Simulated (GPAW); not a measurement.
## Work function of a 9-layer slab of Sr(110) at several levels

How far do functional and basis move the work function of a 9-layer slab of Sr(110)?

Main program and level: GPAW 26.7.0; GPAW, PAW setups; slab in vacuum, relaxation, in the first sound run; inputs show where later runs differ.

**1. Starting point**

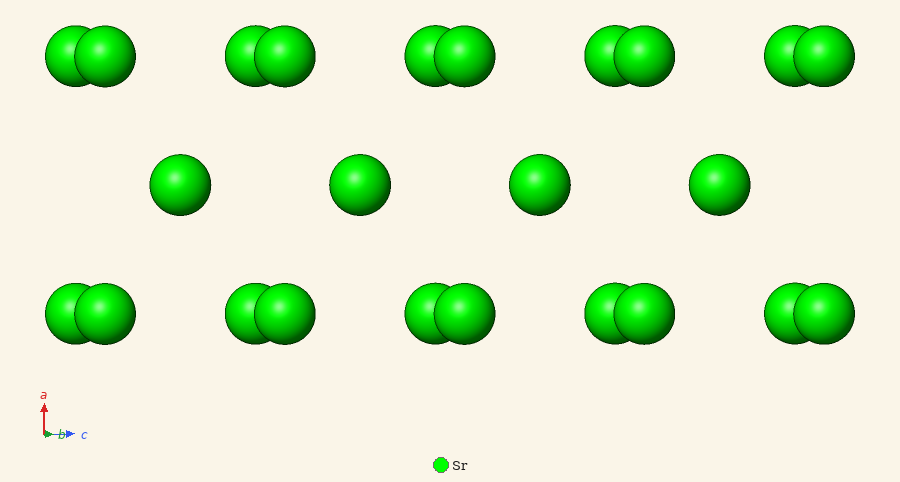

Start, viewed from the side, with the c axis across the page; strontium green. Some periodic images of atoms are drawn too.

The cell holds 9 atoms: 9 Sr. Its edges and angles: a = 6.080 Å, b = 4.299 Å, c = 31.197 Å, α = 90.0°, β = 90.0°, γ = 90.0°. Vacuum lies along c.

Structure file:

```cif
data_structure
_symmetry_space_group_name_H-M 'P 1'
_symmetry_Int_Tables_number 1
_cell_length_a 6.0800
_cell_length_b 4.2992
_cell_length_c 31.1968
_cell_angle_alpha 90.000
_cell_angle_beta 90.000
_cell_angle_gamma 90.000
_cell_volume 815.46
loop_
_atom_site_label
_atom_site_type_symbol
_atom_site_fract_x
_atom_site_fract_y
_atom_site_fract_z
_atom_site_occupancy
Sr1 Sr 0.00000 0.00000 0.22438 1
Sr2 Sr 0.50000 0.50000 0.29329 1
Sr3 Sr 0.00000 0.00000 0.36219 1
Sr4 Sr 0.50000 0.50000 0.43110 1
Sr5 Sr 0.00000 0.00000 0.50000 1
Sr6 Sr 0.50000 0.50000 0.56890 1
Sr7 Sr 0.00000 0.00000 0.63781 1
Sr8 Sr 0.50000 0.50000 0.70671 1
Sr9 Sr 0.00000 0.00000 0.77562 1
```

**2. Relaxing the atoms**

The atoms are relaxed first, since the surface dipole, and with it the work function, follows the positions of the outer layers. The lowest 4 atoms are held at bulk positions and keep their forces.

run.py

```python
import json
import numpy as np
from ase import Atoms
from ase.constraints import FixAtoms
from ase.optimize import BFGS
from gpaw import GPAW, PW

slab = Atoms(
    ['Sr', 'Sr', 'Sr', 'Sr', 'Sr', 'Sr', 'Sr', 'Sr', 'Sr'],
    positions=[
        [0.00000, 0.00000, 7.00000],
        [3.04000, 2.14960, 9.14960],
        [0.00000, 0.00000, 11.29921],
        [3.04000, 2.14960, 13.44881],
        [0.00000, 0.00000, 15.59842],
        [3.04000, 2.14960, 17.74802],
        [0.00000, 0.00000, 19.89763],
        [3.04000, 2.14960, 22.04723],
        [0.00000, 0.00000, 24.19684]],
    cell=[[6.08, 0.0, 0.0], [0.0, 4.29921, 0.0], [0.0, 0.0, 31.19684]],
    pbc=[True, True, False])

slab.calc = GPAW(mode=PW(400), xc='PBE', kpts={'size': (5, 7, 1), 'gamma': True},
                 occupations={'name': 'fermi-dirac', 'width': 0.1}, nbands='160%',
                 convergence={'density': 1e-05}, maxiter=200,
                 poissonsolver={'dipolelayer': 'xy'},
                 symmetry={'tolerance': 1e-3, 'extra_ids': [1, 1, 1, 1, 0, 0, 0, 0, 0]}, txt='slab.txt')
result = {}
slab.set_constraint(FixAtoms([0, 1, 2, 3]))
path = []
opt = BFGS(slab, maxstep=0.2)
opt.attach(lambda: path.append((slab.get_potential_energy(), slab.positions.tolist(), slab.get_forces().tolist())))
result['relaxed'] = bool(opt.run(fmax=0.03, steps=40))
result['path'] = path
energy = slab.get_potential_energy()
fermi = slab.calc.get_fermi_level()
v = slab.calc.get_electrostatic_potential().mean((0, 1)) - fermi
n = slab.calc.get_pseudo_density().mean((0, 1))
L = slab.cell[2, 2]
z = np.arange(len(v)) * L / len(v)
low, high = slab.positions[:, 2].min(), slab.positions[:, 2].max()
below, above = np.interp([low - 4.8, high + 4.8], z, v)
slopes = [np.interp(x, z, np.gradient(v, z)) for x in (low - 4.8, high + 4.8)]
eps = np.array([[slab.calc.get_eigenvalues(k, s) for k in range(len(slab.calc.get_ibz_k_points()))]
                for s in range(slab.calc.get_number_of_spins())]) - fermi
top, bottom = eps[eps < 0].max(), eps[eps > 0].min()
dipole = slab.get_dipole_moment()[2]
print(f'energy {energy:.4f} eV, Fermi level {fermi:.4f} eV, dipole {dipole:.5f} e A')
print(f'potential 4.8 A off the faces, from the Fermi level: lower {below:.4f} eV, upper {above:.4f} eV')
print(f'slope of the potential there: lower {slopes[0]:.5f}, upper {slopes[1]:.5f} eV/A')
print(f'nearest levels on the mesh: {top:.4f} and {bottom:.4f} eV')
print('magnetic moment', round(slab.get_magnetic_moment(), 3))
result.update(energy=energy, fermi=fermi, dipole=dipole, below=below, above=above, slopes=slopes, edges=[top, bottom],
              z=z.tolist(), v=v.tolist(), n=n.tolist(), positions=slab.positions.tolist(),
              forces=slab.get_forces(apply_constraint=False).tolist(), moments=slab.get_magnetic_moments().tolist())
json.dump(result, open('result.json', 'w'))
```

Run with:

```bash
$ OMP_NUM_THREADS=1 OPENBLAS_NUM_THREADS=1 python run.py
```

The program printed:

```text
Step          Energy          fmax
BFGS:    0      -13.888133        0.062771
BFGS:    1      -13.888245        0.061472
BFGS:    2      -13.890671        0.031099
BFGS:    3      -13.890866        0.022262
energy -13.6912 eV, Fermi level 1.2128 eV, dipole -0.00024 e A
potential 4.8 A off the faces, from the Fermi level: lower 2.5949 eV, upper 2.5965 eV
slope of the potential there: lower -0.00679, upper 0.00679 eV/A
nearest levels on the mesh: -0.0027 and 0.0056 eV
magnetic moment 0.0
```

Elapsed: 21 min, on 1 thread of Intel Xeon Platinum 8124M at 3.00GHz (Skylake/Cascade Lake), shared host; peak memory 0.57 GiB.

Step by step:

```csv
step,energy less that of the first step (eV),largest force (eV/Å)
1,0.0000,0.0628
2,-0.0001,0.0615
3,-0.0026,0.0311
4,-0.0028,0.0223
```

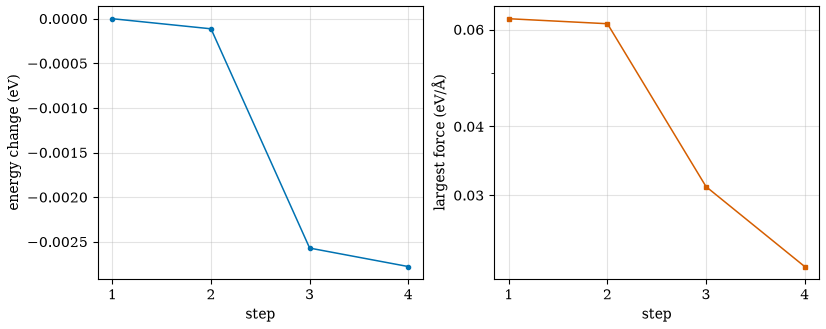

Energy and largest force along the relaxation.

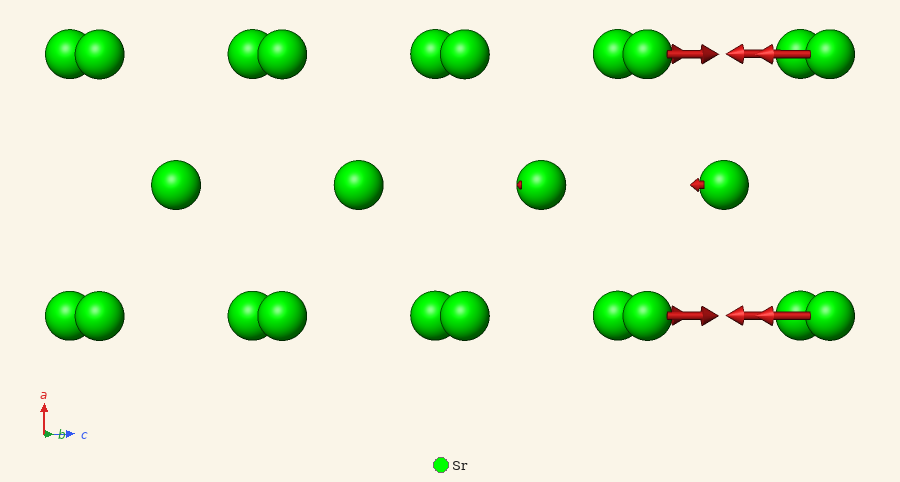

Displacements in the relaxation, exaggerated; the longest in the cell stands for 0.04 Å. Some periodic images of atoms are drawn too.

The atoms that moved most (Å):

```
atom     dx     dy      dz  length
 Sr9  0.000  0.000  -0.044   0.044
 Sr7  0.000  0.000   0.041   0.041
 Sr8  0.000  0.000  -0.011   0.011
```

Final coordinates:

```
Sr
1.0
     6.08000    0.00000    0.00000
     0.00000    4.29921    0.00000
     0.00000    0.00000   31.19684
Sr
9
Direct
  0.00000 0.00000 0.22438
  0.50000 0.50000 0.29329
  0.00000 0.00000 0.36219
  0.50000 0.50000 0.43110
  0.00000 0.00000 0.50000
  0.50000 0.50000 0.56878
  0.00000 0.00000 0.63913
  0.50000 0.50000 0.70635
  0.00000 0.00000 0.77421
```

This step gave:

| Property | Result |
| --- | --- |
| dipole along the normal | -2.39e-4 e·Å |
| levels nearest the Fermi level on the mesh | -0.002739, 0.005588 eV from the Fermi level |
| upper work function | 2.597 eV |
| lower work function | 2.595 eV |

The electrostatic potential energy of an electron (without an applied field's), less the Fermi level, planar mean oscillates, so the rows of the table below give means over windows of 2.17 Å about each position, cut where the curve ends. Its maxima inside the range that stand out by 2 % of the span (Å: eV): 8.1: -0.956, 10.2: -0.824, 12.3: -0.847, 14.5: -0.836, 16.7: -0.865, 18.8: -0.679, 21.0: -1.00, 23.1: -1.05. Its minima: 7.0: -7.07, 9.1: -6.72, 11.3: -6.83, 13.4: -6.84, 15.6: -6.85, 17.8: -6.83, 19.9: -6.85, 22.0: -6.75, 24.2: -7.10.

Electrostatic potential energy of an electron (without an applied field's), less the Fermi level, planar mean against z; means over each step:

```csv
z (Å),"electrostatic potential energy of an electron (without an applied field's), less the Fermi level, planar mean (eV)"
1.08,2.60
3.25,2.56
5.42,1.04
7.59,-3.58
9.77,-3.39
11.93,-3.43
14.11,-3.43
16.27,-3.45
18.45,-3.30
20.62,-3.57
22.79,-3.61
24.95,-1.88
27.12,2.44
29.30,2.60
```

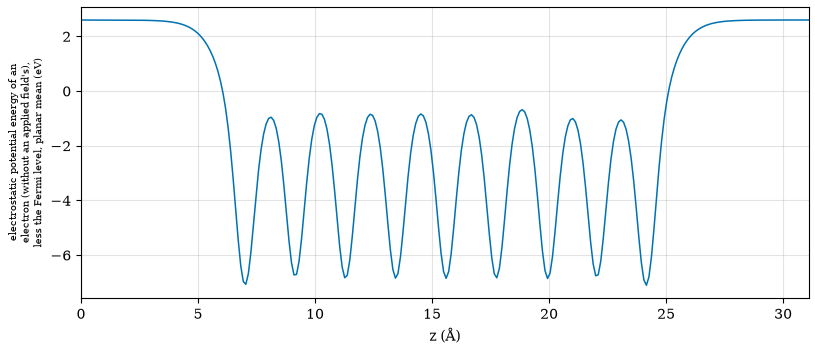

Electrostatic potential energy of an electron (without an applied field's), less the Fermi level, planar mean against z.

The pseudo valence density, planar mean oscillates, so the rows of the table below give means over windows of 2.17 Å about each position, cut where the curve ends. Its maxima inside the range that stand out by 2 % of the span (Å: e/Å³): 6.9: 0.299, 9.1: 0.309, 11.3: 0.309, 13.4: 0.310, 15.6: 0.310, 17.8: 0.309, 19.9: 0.310, 22.1: 0.309, 24.0: 0.294. Its minima: 8.0: 0.0761, 10.2: 0.0753, 12.3: 0.0751, 14.5: 0.0749, 16.7: 0.0752, 18.8: 0.0708, 21.0: 0.0803, 23.2: 0.0808.

Table of pseudo valence density, planar mean by z; means over each step:

```csv
z (Å),"pseudo valence density, planar mean (e/Å³)"
1.08,1.6e-5
3.25,7.1e-4
5.42,0.0330
7.59,0.175
9.77,0.179
11.93,0.178
14.11,0.178
16.27,0.179
18.45,0.174
20.62,0.183
22.79,0.182
24.95,0.122
27.12,0.00239
29.30,6.4e-5
```

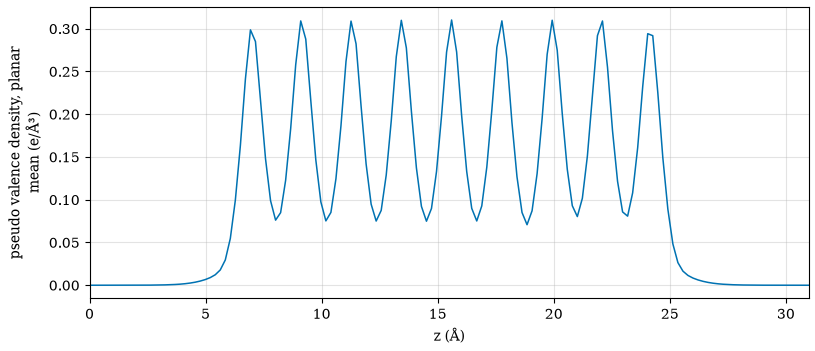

Pseudo valence density, planar mean, plotted against z.

The relaxation lowered the energy of the cell by 0.00278 eV (energies extrapolated to zero smearing; the optimiser's log prints free energies). The largest force left on a free atom is 0.022 eV/Å.

**3. The slab's potential**

The work function is the vacuum plateau of the electrostatic potential less the Fermi level; a dipole layer lets the two faces have plateaus of their own.

This step: GPAW, PAW setups; slab in vacuum (GPAW 26.7.0).

Changes to run.py since step 2:

```diff
@@ -3,4 +3,2 @@
 from ase import Atoms
-from ase.constraints import FixAtoms
-from ase.optimize import BFGS
 from gpaw import GPAW, PW
@@ -14,7 +12,7 @@
         [3.04000, 2.14960, 13.44881],
-        [0.00000, 0.00000, 15.59842],
-        [3.04000, 2.14960, 17.74802],
-        [0.00000, 0.00000, 19.89763],
-        [3.04000, 2.14960, 22.04723],
-        [0.00000, 0.00000, 24.19684]],
+        [0.00000, 0.00000, 15.59855],
+        [3.04000, 2.14960, 17.74406],
+        [-0.00000, -0.00000, 19.93890],
+        [3.04000, 2.14960, 22.03576],
+        [0.00000, 0.00000, 24.15301]],
     cell=[[6.08, 0.0, 0.0], [0.0, 4.29921, 0.0], [0.0, 0.0, 31.19684]],
@@ -26,10 +24,4 @@
                  poissonsolver={'dipolelayer': 'xy'},
-                 symmetry={'tolerance': 1e-3, 'extra_ids': [1, 1, 1, 1, 0, 0, 0, 0, 0]}, txt='slab.txt')
+                 symmetry={'tolerance': 1e-3}, txt='slab.txt')
 result = {}
-slab.set_constraint(FixAtoms([0, 1, 2, 3]))
-path = []
-opt = BFGS(slab, maxstep=0.2)
-opt.attach(lambda: path.append((slab.get_potential_energy(), slab.positions.tolist(), slab.get_forces().tolist())))
-result['relaxed'] = bool(opt.run(fmax=0.03, steps=40))
-result['path'] = path
 energy = slab.get_potential_energy()
```

The program printed:

```text
energy -13.6912 eV, Fermi level 1.2128 eV, dipole -0.00029 e A
potential 4.8 A off the faces, from the Fermi level: lower 2.5947 eV, upper 2.5968 eV
slope of the potential there: lower -0.00679, upper 0.00679 eV/A
nearest levels on the mesh: -0.0027 and 0.0056 eV
magnetic moment 0.0
```

Run time: 6.8 min. Hardware: 1 thread; peak memory 0.56 GiB.

This step gave:

```yaml
dipole_along_the_normal: -2.93e-4 e·Å
levels_nearest_the_fermi_level_on_the_mesh: -0.002737, 0.005609 eV from the Fermi level
```

The electrostatic potential energy of an electron (without an applied field's), less the Fermi level, planar mean oscillates, so the rows of the table below give means over windows of 2.17 Å about each position, cut where the curve ends. Its maxima inside the range that stand out by 2 % of the span (Å: eV): 8.1: -0.956, 10.2: -0.824, 12.3: -0.847, 14.5: -0.836, 16.7: -0.865, 18.8: -0.679, 21.0: -1.00, 23.1: -1.05. Its minima: 7.0: -7.07, 9.1: -6.72, 11.3: -6.83, 13.4: -6.84, 15.6: -6.85, 17.8: -6.83, 19.9: -6.85, 22.0: -6.75, 24.2: -7.10.

The electrostatic potential energy of an electron (without an applied field's), less the Fermi level, planar mean by z; means over each step:

(Unchanged from step 2.)

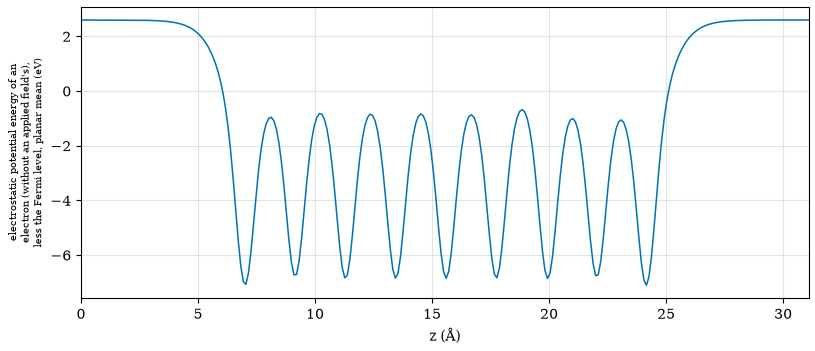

Electrostatic potential energy of an electron (without an applied field's), less the Fermi level, planar mean, plotted against z.

The pseudo valence density, planar mean oscillates, so the rows of the table below give means over windows of 2.17 Å about each position, cut where the curve ends. Its maxima inside the range that stand out by 2 % of the span (Å: e/Å³): 6.9: 0.299, 9.1: 0.309, 11.3: 0.309, 13.4: 0.310, 15.6: 0.310, 17.8: 0.309, 19.9: 0.310, 22.1: 0.309, 24.0: 0.294. Its minima: 8.0: 0.0761, 10.2: 0.0753, 12.3: 0.0751, 14.5: 0.0749, 16.7: 0.0752, 18.8: 0.0708, 21.0: 0.0803, 23.2: 0.0808.

The pseudo valence density, planar mean by z; means over each step:

| z (Å) | pseudo valence density, planar mean (e/Å³) |
| --- | --- |
| 1.08 | 1.6e-5 |
| 3.25 | 7.1e-4 |
| 5.42 | 0.0330 |
| 7.59 | 0.175 |
| 9.77 | 0.179 |
| 11.93 | 0.178 |
| 14.11 | 0.178 |
| 16.27 | 0.179 |
| 18.45 | 0.174 |
| 20.62 | 0.183 |
| 22.79 | 0.182 |
| 24.95 | 0.122 |
| 27.12 | 0.00239 |
| 29.30 | 6.4e-5 |

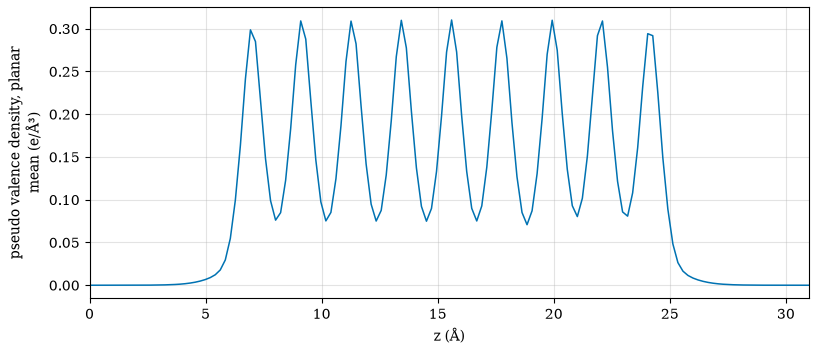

Pseudo valence density, planar mean against z.

Force by atom:

```csv
atom,x (eV/Å),y (eV/Å),z (eV/Å),size
Sr1,0.0000,0.0000,0.0626,0.0626
Sr2,0.0000,0.0000,0.0157,0.0157
Sr3,0.0000,0.0000,-0.0613,0.0613
Sr4,0.0000,0.0000,0.0070,0.0070
Sr5,0.0000,0.0000,0.0093,0.0093
Sr6,0.0000,0.0000,0.0128,0.0128
Sr7,0.0000,0.0000,-0.0220,0.0220
Sr8,0.0000,0.0000,-0.0067,0.0067
Sr9,0.0000,0.0000,-0.0175,0.0175
```

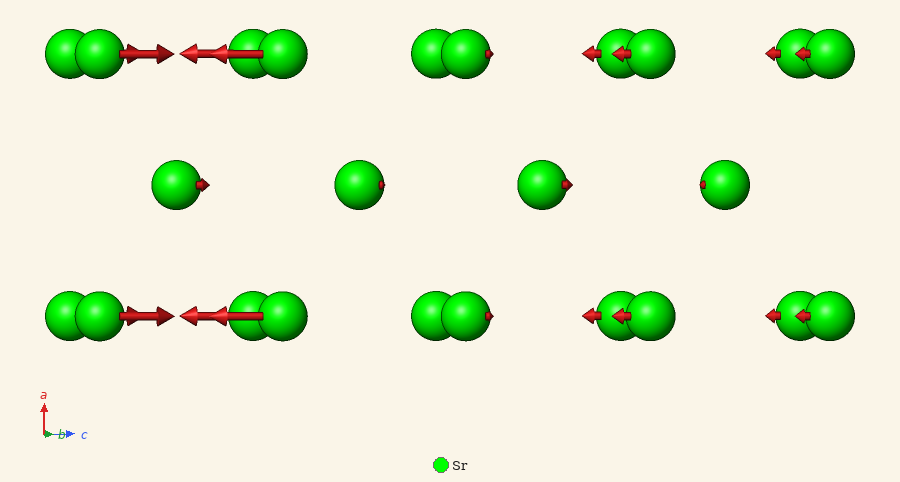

Force as arrows, the longest 0.0626 eV/Å. Some periodic images of atoms are drawn too.

The potential is flat to 0.007 eV/Å where it is read, so the vacuum is wide enough.

(Continued in part 2 of 2.)

[Logs are printed without paths, hosts, clocks, repeated set-up lines and the standing remarks that a program may print on its own settings, such as how far it seeks lower states.]

[Hosts, paths, dates, database ids (printed as entryN), source tags and the programs' standing remarks are cut or masked in the printed files.]
